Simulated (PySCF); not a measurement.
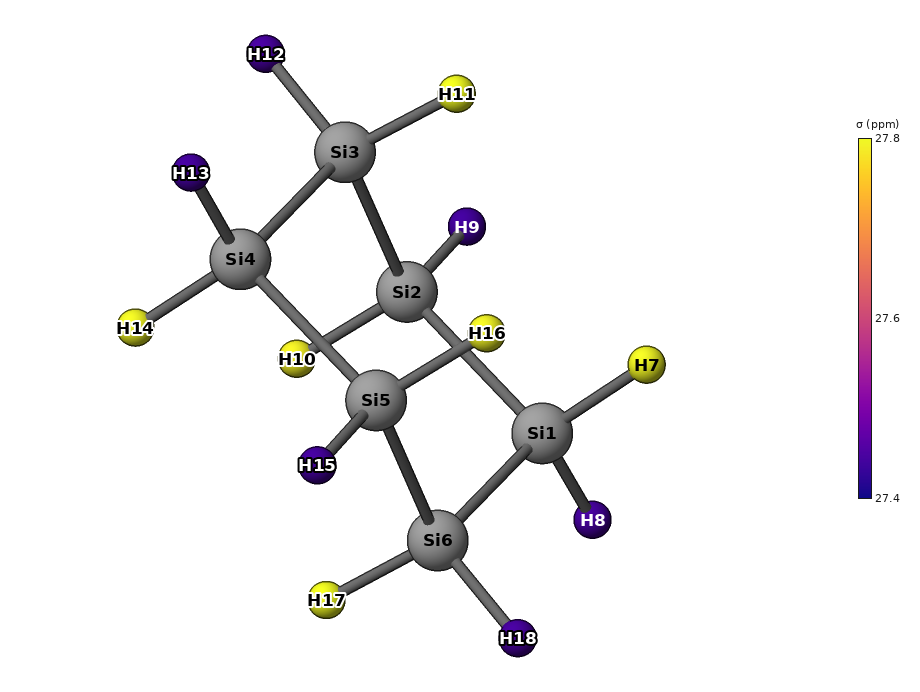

Atoms are coloured by their isotropic NMR shieldings (H only, the others grey). The geometry was computed by an optimisation with PBE0-D3(BJ)/def2-SVP. No frequency run is at hand to confirm it as a minimum. Method: GIAO PBE0/pcSseg-1 NMR shielding, non-relativistic, IEF-PCM chloroform (PySCF 2.14.0).

List the isotropic NMR shieldings of the H atoms.

| atom | σ (ppm) |
| --- | --- |
| H7 | 27.80 |
| H8 | 27.45 |
| H9 | 27.44 |
| H10 | 27.79 |
| H11 | 27.80 |
| H12 | 27.45 |
| H13 | 27.44 |
| H14 | 27.80 |
| H15 | 27.45 |
| H16 | 27.79 |
| H17 | 27.80 |
| H18 | 27.45 |

Cost: the PBE0/pcSseg-1 NMR shielding run behind this (18 atoms in its input) took 45 s on one thread of AMD EPYC 7R43, with a peak memory of 1.1 GiB. The host was shared, so the time is rough.
